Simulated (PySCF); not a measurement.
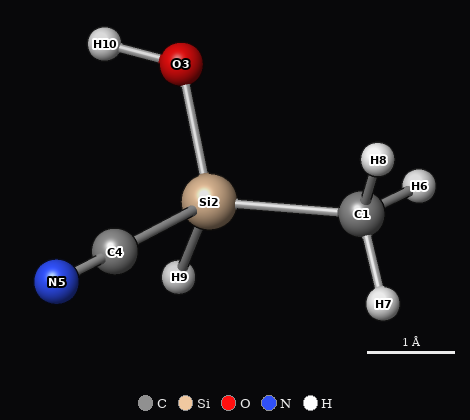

Fig. 1: The input geometry of the first run (ball-and-stick view, seen at a tilt; atoms are numbered from 1 in the order of the input).

**What a change does: excited-state calculation on C2H5NOSi**

System: C2H5NOSi.
Method of the first run: TDDFT LDA/def2-SVPD, vertical, gas phase, core orbitals frozen in the response (PySCF 2.14.0).

The geometry comes from this level: PBE0-D3(BJ)/def2-SVP. Text and figures count atoms from 1; the logs count them from 0 in places.

The input, the first run:
```
{"job": {"kind": "uv", "xc": "LDA", "basis": "def2-SVPD", "ip": true}, "charge": 0, "multiplicity": 1}
C     -1.431089    -0.142707     0.055144
Si     0.365168     0.206561     0.329642
O      0.747892     1.616492    -0.452951
C      1.370318    -1.186376    -0.416168
N      1.990822    -2.046708    -0.885347
H     -2.044106     0.659910     0.492625
H     -1.719567    -1.097316     0.519917
H     -1.646790    -0.197768    -1.022255
H      0.758016     0.238249     1.766652
H      1.658276     1.923824    -0.409428
```

The first line tells a small driver script what to run in PySCF; the rest is the geometry in Å.

Command:
```bash
OMP_NUM_THREADS=1 python <driver script> task.json out
```

Hardware: 1 CPU thread, shared host.

Output (the first run):
```
coarse grid: 9048 points
cycle   1  E = -495.3795843566  dE =  3.773e-01  |g| = 8.766e-01  |ddm| = 4.040e+00
cycle   2  E = -494.6197599446  dE =  7.598e-01  |g| = 2.070e+00  |ddm| = 2.701e+00
cycle   3  E = -495.5133074760  dE = -8.935e-01  |g| = 3.424e-01  |ddm| = 1.995e+00
cycle   4  E = -495.5316099280  dE = -1.830e-02  |g| = 2.119e-01  |ddm| = 4.094e-01
cycle   5  E = -495.5392790865  dE = -7.669e-03  |g| = 1.130e-01  |ddm| = 2.585e-01
cycle   6  E = -495.5420961438  dE = -2.817e-03  |g| = 1.575e-02  |ddm| = 9.581e-02
cycle   7  E = -495.5421683227  dE = -7.218e-05  |g| = 4.507e-03  |ddm| = 2.319e-02
cycle   8  E = -495.5421733200  dE = -4.997e-06  |g| = 9.369e-04  |ddm| = 6.299e-03
final grid: 83408 points
cycle   9  E = -495.6281660620  dE = -2.255e-05  |g| = 2.620e-03  |ddm| = 4.921e-02
cycle  10  E = -495.6281630688  dE =  2.993e-06  |g| = 4.316e-03  |ddm| = 7.010e-03
cycle  11  E = -495.6281674203  dE = -4.351e-06  |g| = 1.458e-03  |ddm| = 4.653e-03
cycle  12  E = -495.6281677998  dE = -3.795e-07  |g| = 6.187e-04  |ddm| = 1.491e-03
cycle  13  E = -495.6281678884  dE = -8.863e-08  |g| = 9.250e-05  |ddm| = 5.754e-04
cycle  14  E = -495.6281678908  dE = -2.430e-09  |g| = 2.465e-05  |ddm| = 1.353e-04
cycle  15  E = -495.6281678909  dE = -8.868e-11  |g| = 1.165e-05  |ddm| = 2.873e-05
converged SCF energy = -495.6281678909

Static polarisability (au): isotropic 59.778, principal 51.186 56.989 71.159

Singlet excitations
state   eV       nm        f      main configurations
  1   6.0912    203.5   0.00466   H->L 0.97
  2   6.5158    190.3   0.00537   H-1->L 0.90
  3   6.6068    187.7   0.01715   H->L+1 0.91
  4   6.9475    178.5   0.00445   H-2->L 0.45, H-1->L+1 0.27, H-3->L 0.14
  5   7.0433    176.0   0.00739   H-3->L 0.58, H-1->L+1 0.31
  6   7.2151    171.8   0.04373   H-2->L 0.25, H-3->L+1 0.21, H-4->L 0.20
  7   7.3580    168.5   0.02545   H-2->L+1 0.55, H-1->L+1 0.19, H-3->L 0.09
  8   7.4009    167.5   0.00575   H-4->L 0.68, H-3->L+1 0.15
  9   7.6700    161.6   0.00631   H->L+2 0.88
 10   7.7818    159.3   0.04998   H-4->L+1 0.41, H-3->L+1 0.29, H-2->L+1 0.08

Triplet excitations (Tamm-Dancoff, eV): 5.8201 5.9703 6.1037 6.2550
Vertical ionisation energy (delta-SCF) = 11.0229 eV
Vertical electron affinity (delta-SCF) = -0.4337 eV
```

For the second run the input was changed thus:
```diff
-"xc": "LDA"
+"xc": "B3LYP"
```

Predict how the results change.

The total energies belong to different methods, so their difference says nothing on which is more stable or more accurate. The HOMO goes from −7.99 to −9.14 eV. The LUMO goes from −2.01 to −1.08 eV. The dipole moment goes from 3.36 to 3.31 D. The lowest excitation goes from 6.09 to 6.73 eV. The strongest computed line goes from 7.78 to 8.03 eV (the strongest in each run, whichever transition that is). The functional changes from LDA to B3LYP. Exact exchange removes part of the self-interaction error of semilocal functionals, which pushes filled and empty levels apart. The SCF takes 14 iterations against 15.

Output (the second run):
```
coarse grid: 9048 points
cycle   1  E = -498.3132051981  dE =  3.763e-01  |g| = 8.113e-01  |ddm| = 3.912e+00
cycle   2  E = -497.9540694954  dE =  3.591e-01  |g| = 1.543e+00  |ddm| = 2.150e+00
cycle   3  E = -498.4370446386  dE = -4.830e-01  |g| = 2.347e-01  |ddm| = 1.446e+00
cycle   4  E = -498.4468402802  dE = -9.796e-03  |g| = 1.149e-01  |ddm| = 2.618e-01
cycle   5  E = -498.4495098472  dE = -2.670e-03  |g| = 3.680e-02  |ddm| = 1.293e-01
cycle   6  E = -498.4498199812  dE = -3.101e-04  |g| = 4.926e-03  |ddm| = 3.493e-02
cycle   7  E = -498.4498265564  dE = -6.575e-06  |g| = 1.361e-03  |ddm| = 7.258e-03
final grid: 83408 points
cycle   8  E = -498.5260705465  dE = -1.627e-05  |g| = 4.358e-03  |ddm| = 4.210e-02
cycle   9  E = -498.5260661365  dE =  4.410e-06  |g| = 6.175e-03  |ddm| = 1.005e-02
cycle  10  E = -498.5260750347  dE = -8.898e-06  |g| = 1.245e-03  |ddm| = 5.816e-03
cycle  11  E = -498.5260753732  dE = -3.386e-07  |g| = 2.299e-04  |ddm| = 1.118e-03
cycle  12  E = -498.5260753814  dE = -8.195e-09  |g| = 1.296e-04  |ddm| = 3.052e-04
cycle  13  E = -498.5260753846  dE = -3.201e-09  |g| = 2.187e-05  |ddm| = 1.173e-04
cycle  14  E = -498.5260753847  dE = -1.247e-10  |g| = 3.300e-06  |ddm| = 3.552e-05
converged SCF energy = -498.5260753847

Static polarisability (au): isotropic 56.943, principal 48.984 54.258 67.586

Singlet excitations
state   eV       nm        f      main configurations
  1   6.7310    184.2   0.00284   H->L 0.79
  2   7.0804    175.1   0.00298   H-1->L 0.63, H->L 0.10, H->L+1 0.08
  3   7.2079    172.0   0.01123   H-2->L 0.47, H->L+1 0.26, H-2->L+1 0.10
  4   7.2944    170.0   0.00122   H-2->L+1 0.40, H-1->L+1 0.30, H-2->L 0.11
  5   7.6056    163.0   0.00294   H-3->L 0.72
  6   7.6864    161.3   0.01180   H-2->L+1 0.36, H-1->L+1 0.25, H->L+1 0.23
  7   8.0283    154.4   0.10617   H-3->L+1 0.41, H->L+1 0.26, H-1->L+1 0.14
  8   8.1493    152.1   0.02010   H-4->L 0.75, H-1->L+2 0.09
  9   8.3441    148.6   0.00312   H->L+2 0.82
 10   8.5221    145.5   0.08628   H-1->L+2 0.33, H-4->L+1 0.12, H-3->L+1 0.11

Triplet excitations (Tamm-Dancoff, eV): 5.7613 6.1925 6.2514 6.5455
Vertical ionisation energy (delta-SCF) = 11.3718 eV
```

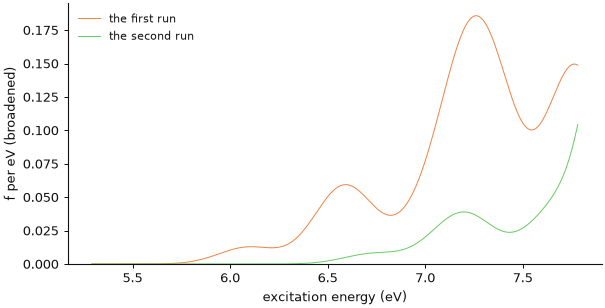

Fig. 2: Absorption of the two runs from their computed states, each broadened by a Gaussian of 0.35 eV full width; the range ends where the shorter list of states ends.

The two runs side by side:

```tsv
quantity	the first run	the second run
outcome	converged	converged
total energy (hartree)	−495.628168	−498.526075
HOMO (eV)	−7.99	−9.14
LUMO (eV)	−2.01	−1.08
dipole moment (D)	3.36	3.31
lowest excitation (eV)	6.09	6.73
SCF iterations	15	14
strongest computed line (eV)	7.78	8.03
basis functions	147	147
wall time (shared host)	95 s	2 min
```

Hardware used for the timed runs behind this: one thread of Arm Neoverse N1. The machines were shared with other jobs.
